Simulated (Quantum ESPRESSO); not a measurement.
## Fixed-spin-moment curve of Fe3Si

How stiff is the total moment of Fe3Si, and does E(M) have further minima?

Main program and level: Quantum ESPRESSO 7.5; PBE; plane waves with GBRV 1.5 PBE potentials, no spin-orbit coupling.

### 1. The structure

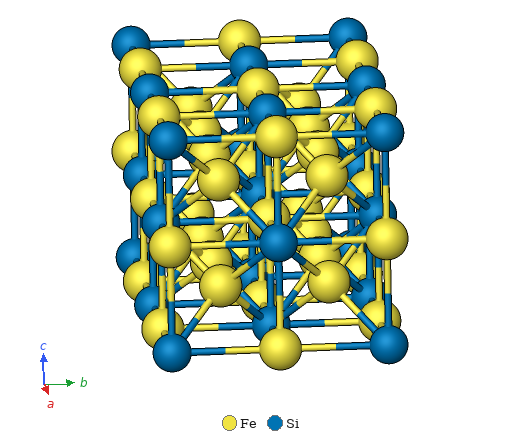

The cell as given, slightly off an axis (iron yellow, silicon blue). 2×1×1 cells are drawn. This picture shows the conventional cell, with its axes. Some periodic images of atoms are drawn too.

The lattice constants were typed from memory of published values and not checked against a source.

### 2. The free run

Input file pw.in:

```
&CONTROL
  calculation = 'scf'
  prefix = 'pwscf'
  outdir = './tmp'
  pseudo_dir = './pseudo'
  disk_io = 'nowf'
/
&SYSTEM
  ibrav = 0
  celldm(1) = 8
  nat = 4
  ntyp = 2
  ecutwfc = 40
  ecutrho = 280
  nbnd = 39
  occupations = 'smearing'
  smearing = 'fd'
  degauss = 0.00367493
  nspin = 2
  starting_magnetization(1) = 0.175
  starting_magnetization(2) = 0
/
&ELECTRONS
  conv_thr = 8d-09
  electron_maxstep = 150
  mixing_beta = 0.3
/
ATOMIC_SPECIES
Fe     55.8450 fe_pbe_v1.5.uspp.F.UPF
Si     28.0850 si_pbe_v1.uspp.F.UPF
CELL_PARAMETERS alat
   0.0000000000000    0.6676638614068    0.6676638614068
   0.6676638614068    0.0000000000000    0.6676638614068
   0.6676638614068    0.6676638614068    0.0000000000000
ATOMIC_POSITIONS crystal
Fe      0.2500000000    0.2500000000    0.2500000000
Fe      0.7500000000    0.7500000000    0.7500000000
Fe      0.5000000000    0.5000000000    0.5000000000
Si      0.0000000000    0.0000000000    0.0000000000
K_POINTS automatic
10 10 10 0 0 0
```

Run with:

```
$ OMP_NUM_THREADS=1 mpirun -n 4 pw.x -nk 4 -in pw.in > pw.out
```

Output:

```text
Program PWSCF v.7.5 starts

     Message from routine setup:
     using ibrav=0 with symmetry is DISCOURAGED, use correct ibrav instead

     K-points division:     npool     =       4
     Subspace diagonalization in iterative solution of the eigenvalue problem:

     G-vector sticks info
     --------------------
     sticks:   dense  smooth     PW     G-vecs:    dense   smooth      PW
     Sum        1099     637    199                24045    10417    1837

     Using Slab Decomposition

     bravais-lattice index     =            0
     lattice parameter (alat)  =       8.0000  a.u.
     unit-cell volume          =     304.7709 (a.u.)^3
     number of atoms/cell      =            4
     number of atomic types    =            2
     number of electrons       =        52.00
     number of Kohn-Sham states=           39
     kinetic-energy cutoff     =      40.0000  Ry
     charge density cutoff     =     280.0000  Ry
     scf convergence threshold =      8.0E-09
     mixing beta               =       0.3000
     number of iterations used =            8  plain     mixing
     Exchange-correlation= SLA  PW   PBE  PBE
                           (   1   4   3   4   0   0   0)

     celldm(1)=   8.000000  celldm(2)=   0.000000  celldm(3)=   0.000000
     celldm(4)=   0.000000  celldm(5)=   0.000000  celldm(6)=   0.000000

     crystal axes: (cart. coord. in units of alat)
               a(1) = (   0.000000   0.667664   0.667664 )
               a(2) = (   0.667664   0.000000   0.667664 )
               a(3) = (   0.667664   0.667664   0.000000 )

     reciprocal axes: (cart. coord. in units 2 pi/alat)
               b(1) = ( -0.748880  0.748880  0.748880 )
               b(2) = (  0.748880 -0.748880  0.748880 )
               b(3) = (  0.748880  0.748880 -0.748880 )

     PseudoPot. # 1 for Fe read from file:
     fe_pbe_v1.5.uspp.F.UPF
     Pseudo is Ultrasoft + core correction, Zval = 16.0
     Generated by new atomic code, or converted to UPF format
     Using radial grid of  861 points,  6 beta functions with:
                l(1) =   0
                l(2) =   0
                l(3) =   1
                l(4) =   1
                l(5) =   2
                l(6) =   2
     Q(r) pseudized with  8 coefficients,  rinner =    1.000   1.000   1.000
                                                       1.000   1.000

     PseudoPot. # 2 for Si read from file:
     si_pbe_v1.uspp.F.UPF
     Pseudo is Ultrasoft + core correction, Zval =  4.0
     Generated by new atomic code, or converted to UPF format
     Using radial grid of  899 points,  6 beta functions with:
                l(1) =   0
                l(2) =   0
                l(3) =   1
                l(4) =   1
                l(5) =   2
                l(6) =   2
     Q(r) pseudized with  8 coefficients,  rinner =    0.900   0.900   0.900
                                                       0.900   0.900

     atomic species   valence    mass     pseudopotential
     Fe               16.00    55.84500     Fe( 1.00)
     Si                4.00    28.08500     Si( 1.00)

     Starting magnetic structure
     atomic species   magnetization
     Fe              0.175
     Si              0.000

     48 Sym. Ops., with inversion, found

   Cartesian axes

     site n.     atom                  positions (alat units)
         1        Fe     tau(   1) = (   0.3338319   0.3338319   0.3338319  )
         2        Fe     tau(   2) = (   1.0014958   1.0014958   1.0014958  )
         3        Fe     tau(   3) = (   0.6676639   0.6676639   0.6676639  )
         4        Si     tau(   4) = (   0.0000000   0.0000000   0.0000000  )

     number of k points=    47  Fermi-Dirac smearing, width (Ry)=  0.0037
                       cart. coord. in units 2pi/alat
        k(    1) = (   0.0000000   0.0000000   0.0000000), wk =   0.0010000
        k(    2) = (   0.0748880   0.0748880  -0.0748880), wk =   0.0080000
        k(    3) = (   0.1497760   0.1497760  -0.1497760), wk =   0.0080000
        k(    4) = (   0.2246639   0.2246639  -0.2246639), wk =   0.0080000
        k(    5) = (   0.2995519   0.2995519  -0.2995519), wk =   0.0080000
        [... 42 further k-points ...]

     Dense  grid:    24045 G-vectors     FFT dimensions: (  45,  45,  45)

     Smooth grid:    10417 G-vectors     FFT dimensions: (  32,  32,  32)

     Check: negative core charge=   -0.000049
     Generating pointlists ...
     new r_m :   0.2385 (alat units)  1.9081 (a.u.) for type    1
     new r_m :   0.2385 (alat units)  1.9081 (a.u.) for type    2

     Initial potential from superposition of free atoms

     starting charge      48.9993, renormalised to      52.0000
     Starting wfcs are   43 randomized atomic wfcs

     Self-consistent Calculation

     iteration #  1     ecut=    40.00 Ry     beta= 0.30
     Davidson diagonalization with overlap
     ethr =  1.00E-02,  avg # of iterations =  4.6

     total energy              =    -758.70020863 Ry
     estimated scf accuracy    <       7.74210673 Ry

     total magnetization       =     5.20 Bohr mag/cell
     absolute magnetization    =     5.33 Bohr mag/cell

     iteration #  2     ecut=    40.00 Ry     beta= 0.30
     Davidson diagonalization with overlap
     ethr =  1.00E-02,  avg # of iterations =  2.1

     total energy              =    -760.47038686 Ry
     estimated scf accuracy    <       1.65365989 Ry

     total magnetization       =     5.69 Bohr mag/cell
     absolute magnetization    =     6.19 Bohr mag/cell

     iteration #  3     ecut=    40.00 Ry     beta= 0.30
     Davidson diagonalization with overlap
     ethr =  3.18E-03,  avg # of iterations =  1.1

     total energy              =    -760.65249679 Ry
     estimated scf accuracy    <       0.75654695 Ry

     total magnetization       =     6.09 Bohr mag/cell
     absolute magnetization    =     6.40 Bohr mag/cell

     [... further iterations left out ...]

     iteration # 12     ecut=    40.00 Ry     beta= 0.30
     Davidson diagonalization with overlap
     ethr =  1.90E-08,  avg # of iterations =  2.3

     total energy              =    -760.72606837 Ry
     estimated scf accuracy    <       0.00000530 Ry

     total magnetization       =     5.26 Bohr mag/cell
     absolute magnetization    =     5.76 Bohr mag/cell

     iteration # 13     ecut=    40.00 Ry     beta= 0.30
     Davidson diagonalization with overlap
     ethr =  1.02E-08,  avg # of iterations =  2.1

     total energy              =    -760.72607730 Ry
     estimated scf accuracy    <       0.00000007 Ry

     total magnetization       =     5.24 Bohr mag/cell
     absolute magnetization    =     5.74 Bohr mag/cell

     iteration # 14     ecut=    40.00 Ry     beta= 0.30
     Davidson diagonalization with overlap
     ethr =  1.33E-10,  avg # of iterations =  4.0

     total energy              =    -760.72607755 Ry
     estimated scf accuracy    <       0.00000001 Ry

     total magnetization       =     5.24 Bohr mag/cell
     absolute magnetization    =     5.74 Bohr mag/cell

     iteration # 15     ecut=    40.00 Ry     beta= 0.30
     Davidson diagonalization with overlap
     ethr =  1.92E-11,  avg # of iterations =  2.0

     Magnetic moment per site  (integrated on atomic sphere of radius R)
     atom   1 (R=0.239)  charge= 14.4769  magn=  1.4158
     atom   2 (R=0.239)  charge= 14.4769  magn=  1.4158
     atom   3 (R=0.239)  charge= 14.3719  magn=  2.6091
     atom   4 (R=0.239)  charge=  2.0479  magn= -0.0730

     End of self-consistent calculation

     [... lines left out ...]
     the Fermi energy is    17.4217 ev

!    total energy              =    -760.72607762 Ry
     estimated scf accuracy    <          3.8E-09 Ry
     smearing contrib. (-TS)   =      -0.00153189 Ry
     internal energy E=F+TS    =    -760.72454573 Ry

     The total energy is F=E-TS. E is the sum of the following terms:
     one-electron contribution =    -402.62611847 Ry
     hartree contribution      =     231.95171828 Ry
     xc contribution           =     -92.19118710 Ry
     ewald contribution        =    -497.85895844 Ry

     total magnetization       =     5.24 Bohr mag/cell
     absolute magnetization    =     5.74 Bohr mag/cell

     convergence has been achieved in  15 iterations

=------------------------------------------------------------------------------=
   JOB DONE.
=------------------------------------------------------------------------------=
```

Wall time 23 s (4 MPI ranks of Intel Xeon Platinum 8488C (Sapphire Rapids), shared host); peak memory 0.44 GiB; 88 s of CPU time.

Spin moment in the atom's sphere by atom:

```
atom  spin moment in the atom's sphere (μB)
 Fe1                                   1.42
 Fe2                                   1.42
 Fe3                                   2.61
 Si4                                  -0.07
```

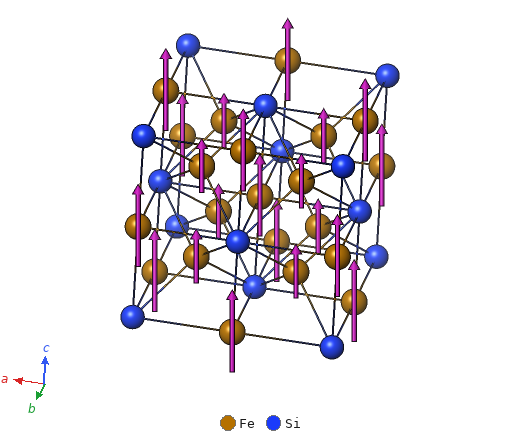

Spin moment in the atom's sphere as arrows, the longest 2.61 μB. Up and down stand for the sign. Arrows give size and sign along the axis of quantisation, drawn up and down the page. Some periodic images of atoms are drawn too.

Numbers from this step:

| Item | Value |
| --- | --- |
| smearing term TS | 0.02084 eV |
| magnetization | 5.242 μB |
| absolute magnetization | 5.742 μB |
| final state | ferromagnetic |

### 3. Moment fixed at 0 μB

The two spin channels are filled to separate Fermi energies, so that the total moment meets the target. Half of the up one less the down one is the slope dE/dM.

pw.in: that of step 2 with these lines changed.

```diff
@@ -19,4 +19,5 @@
   nspin = 2
-  starting_magnetization(1) = 0.175
+  starting_magnetization(1) = 0.0088
   starting_magnetization(2) = 0
+  tot_magnetization = 0
 /
```

Output:

```text
     [... lines left out ...]
Program PWSCF v.7.5 starts
     [... lines left out ...]
     number of atoms/cell      =            4
     [... lines left out ...]
     number of electrons       =        52.00 (up:  26.00, down:  26.00)
     number of Kohn-Sham states=           39
     kinetic-energy cutoff     =      40.0000  Ry
     charge density cutoff     =     280.0000  Ry
     scf convergence threshold =      8.0E-09
     [... lines left out ...]
     48 Sym. Ops., with inversion, found
     [... lines left out ...]
     number of k points=    47  Fermi-Dirac smearing, width (Ry)=  0.0037
     [... lines left out ...]
     iteration # 22     ecut=    40.00 Ry     beta= 0.30
     [... lines left out ...]
     Magnetic moment per site  (integrated on atomic sphere of radius R)
     atom   1 (R=0.239)  charge= 14.4583  magn=  0.0001
     atom   2 (R=0.239)  charge= 14.4583  magn=  0.0001
     atom   3 (R=0.239)  charge= 14.4251  magn= -0.0001
     atom   4 (R=0.239)  charge=  2.0353  magn= -0.0000
     [... lines left out ...]
     the spin up/dw Fermi energies are    17.4758   17.4759 ev
!    total energy              =    -760.64111958 Ry
     estimated scf accuracy    <          3.4E-09 Ry
     smearing contrib. (-TS)   =      -0.00834470 Ry
     [... lines left out ...]
     total magnetization       =    -0.00 Bohr mag/cell
     absolute magnetization    =     0.00 Bohr mag/cell
     convergence has been achieved in  22 iterations
```

It took 28 s on 4 MPI ranks; peak memory 0.45 GiB.

Numbers from this step:

| Item | Value |
| --- | --- |
| magnetization | 0 μB |
| absolute magnetization | 0 μB |
| half the difference of the two Fermi energies | 0 meV |
| largest moment | 0 μB |

### 4. Moment fixed at 0.643 μB

pw.in: that of step 3 with these lines changed.

```diff
@@ -19,5 +19,5 @@
   nspin = 2
-  starting_magnetization(1) = 0.0088
+  starting_magnetization(1) = 0.0134
   starting_magnetization(2) = 0
-  tot_magnetization = 0
+  tot_magnetization = 0.643
 /
```

Output:

```text
     [... lines left out ...]
Program PWSCF v.7.5 starts
     [... lines left out ...]
     number of atoms/cell      =            4
     [... lines left out ...]
     number of electrons       =        52.00 (up:  26.32, down:  25.68)
     number of Kohn-Sham states=           39
     kinetic-energy cutoff     =      40.0000  Ry
     charge density cutoff     =     280.0000  Ry
     scf convergence threshold =      8.0E-09
     [... lines left out ...]
     48 Sym. Ops., with inversion, found
     [... lines left out ...]
     number of k points=    47  Fermi-Dirac smearing, width (Ry)=  0.0037
     [... lines left out ...]
     iteration # 27     ecut=    40.00 Ry     beta= 0.30
     [... lines left out ...]
     Magnetic moment per site  (integrated on atomic sphere of radius R)
     atom   1 (R=0.239)  charge= 14.4593  magn=  0.3036
     atom   2 (R=0.239)  charge= 14.4593  magn=  0.3036
     atom   3 (R=0.239)  charge= 14.4223  magn=  0.1148
     atom   4 (R=0.239)  charge=  2.0360  magn= -0.0267
     [... lines left out ...]
     the spin up/dw Fermi energies are    17.3744   17.5190 ev
!    total energy              =    -760.64308323 Ry
     estimated scf accuracy    <          5.5E-09 Ry
     smearing contrib. (-TS)   =      -0.00770726 Ry
     [... lines left out ...]
     total magnetization       =     0.64 Bohr mag/cell
     absolute magnetization    =     0.82 Bohr mag/cell
     convergence has been achieved in  27 iterations
```

It took 35 s on 4 MPI ranks; peak memory 0.45 GiB; 2.3 min of CPU time.

Spin moment in the atom's sphere by atom:

```
atom  spin moment in the atom's sphere (μB)
 Fe1                                  0.304
 Fe2                                  0.304
 Fe3                                  0.115
 Si4                                 -0.027
```

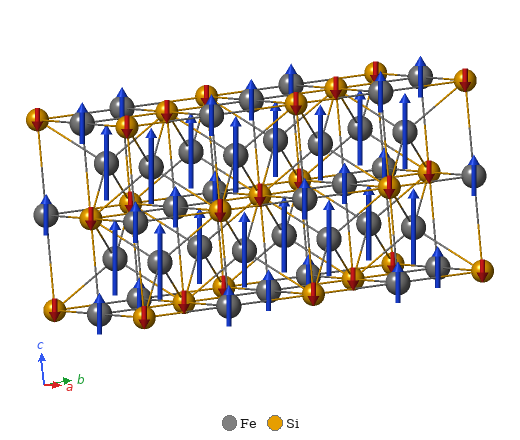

Spin moment in the atom's sphere as arrows, the longest 0.304 μB. Up and down stand for the sign. Arrows give size and sign along the axis of quantisation, drawn up and down the page. Each arrow also spans its atom, so small moments look longer than they are. The two directions have two colours. 1×2×1 conventional cells are drawn. Some periodic images of atoms are drawn too.

Read from the output:

* magnetization: 0.643 μB
* absolute magnetization: 0.822 μB
* half the difference of the two Fermi energies: -72.3 meV

### 5. Moment fixed at 1.287 μB

pw.in: that of step 4 with these lines changed.

```diff
@@ -19,5 +19,5 @@
   nspin = 2
-  starting_magnetization(1) = 0.0134
+  starting_magnetization(1) = 0.0268
   starting_magnetization(2) = 0
-  tot_magnetization = 0.643
+  tot_magnetization = 1.287
 /
```

Output:

```text
     [... lines left out ...]
Program PWSCF v.7.5 starts
     [... lines left out ...]
     number of atoms/cell      =            4
     [... lines left out ...]
     number of electrons       =        52.00 (up:  26.64, down:  25.36)
     number of Kohn-Sham states=           39
     kinetic-energy cutoff     =      40.0000  Ry
     charge density cutoff     =     280.0000  Ry
     scf convergence threshold =      8.0E-09
     [... lines left out ...]
     48 Sym. Ops., with inversion, found
     [... lines left out ...]
     number of k points=    47  Fermi-Dirac smearing, width (Ry)=  0.0037
     [... lines left out ...]
     iteration # 25     ecut=    40.00 Ry     beta= 0.30
     [... lines left out ...]
     Magnetic moment per site  (integrated on atomic sphere of radius R)
     atom   1 (R=0.239)  charge= 14.4775  magn= -0.4622
     atom   2 (R=0.239)  charge= 14.4775  magn= -0.4622
     atom   3 (R=0.239)  charge= 14.3700  magn=  2.1168
     atom   4 (R=0.239)  charge=  2.0508  magn=  0.0423
     [... lines left out ...]
     the spin up/dw Fermi energies are    17.4667   17.7006 ev
!    total energy              =    -760.67040973 Ry
     estimated scf accuracy    <          4.1E-09 Ry
     smearing contrib. (-TS)   =      -0.00538103 Ry
     [... lines left out ...]
     total magnetization       =     1.29 Bohr mag/cell
     absolute magnetization    =     3.21 Bohr mag/cell
     convergence has been achieved in  25 iterations
```

Run time: 36 s. Hardware: 4 MPI ranks; peak memory 0.45 GiB.

This step gave:

```
magnetization                                 : 1.287 μB
absolute magnetization                        : 3.211 μB
half the difference of the two Fermi energies : -116.9 meV
largest moment                                : 2.117 μB
```

### 6. E(M)

The runs not shown differ in the target, the start and the number of states alone. The point at 5.24 μB is the free run, entered with slope zero.

Energy over the lowest against total spin moment:

```
total spin moment (μB a cell)  energy over the lowest (meV a cell)
                         0.00                                 1156
                         0.64                                 1129
                         1.29                                  757
                         1.93                                  661
                         2.57                                  507
                         3.22                                  308
                         3.86                                  125
                         4.50                                 49.4
                         5.15                                 1.30
                         5.24                                    0
                         5.79                                 25.8
                         6.43                                  104
                         7.08                                  280
```

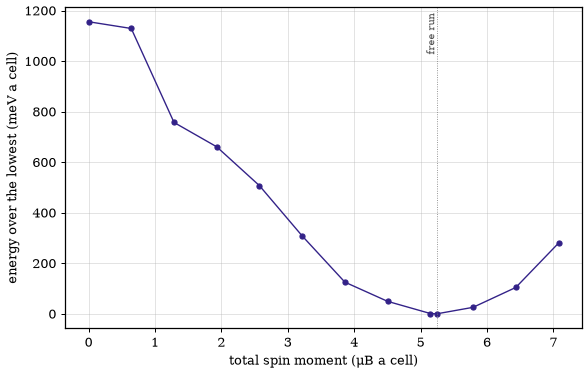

Energy over the lowest against total spin moment.

Table of dE/dM by total spin moment:

```
total spin moment (μB a cell)  dE/dM (meV/μB)
                         0.00         -0.0467
                         0.64           -72.3
                         1.29            -117
                         1.93            -190
                         2.57            -286
                         3.22            -316
                         3.86            -204
                         4.50           -96.2
                         5.15           -27.7
                         5.24               0
                         5.79            75.6
                         6.43             186
                         7.08             346
```

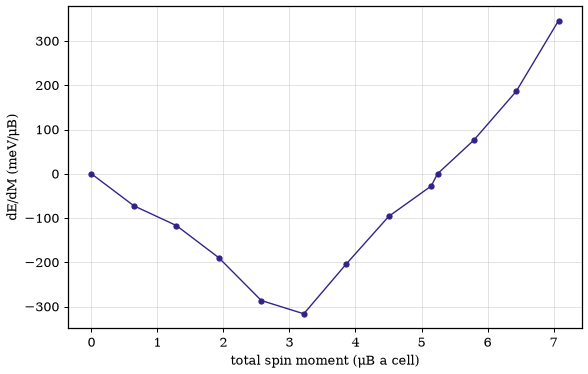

dE/dM, plotted against total spin moment.

Largest site moment against total spin moment:

```
total spin moment (μB a cell)  largest site moment (μB)
                         0.00                    6.3e-5
                         0.64                     0.304
                         1.29                      2.12
                         1.93                      2.18
                         2.57                      2.18
                         3.22                      2.33
                         3.86                      2.55
                         4.50                      2.57
                         5.15                      2.60
                         5.24                      2.61
                         5.79                      2.59
                         6.43                      2.59
                         7.08                      2.65
```

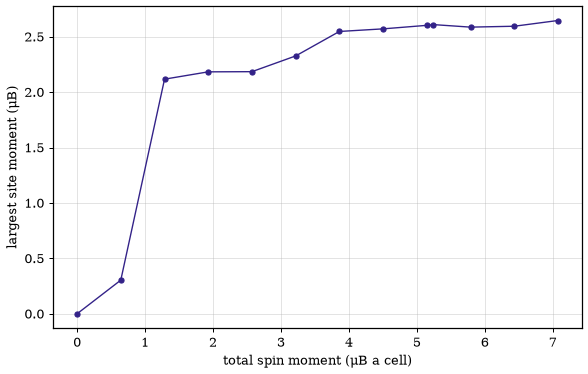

Largest site moment against total spin moment.

### 7. Results

```
moment of the free run      : 5.24 μB a cell
energy at zero total moment : 1156 meV a cell over the lowest
```

In words: At zero total moment the site moments vanish, so the 1156 meV a cell is the energy of forming them. Energies and slopes do not fit one curve, so the points lie on more than one branch of solutions. All runs start parallel; opposed orders may lie lower.

[Logs and program files are shortened in this print: banners, set-up blocks, solver, clock and traceback lines can be left out without a mark of their own.]

[Logs are printed without paths, hosts, clocks, repeated set-up lines and the standing remarks that a program may print on its own settings, such as how far it seeks lower states.]

[Hosts, paths, dates, database ids (printed as entryN), source tags and the programs' standing remarks are cut or masked in the printed files.]

[Where a cell is said to come from a database of computed structures, the database is the Materials Project.]
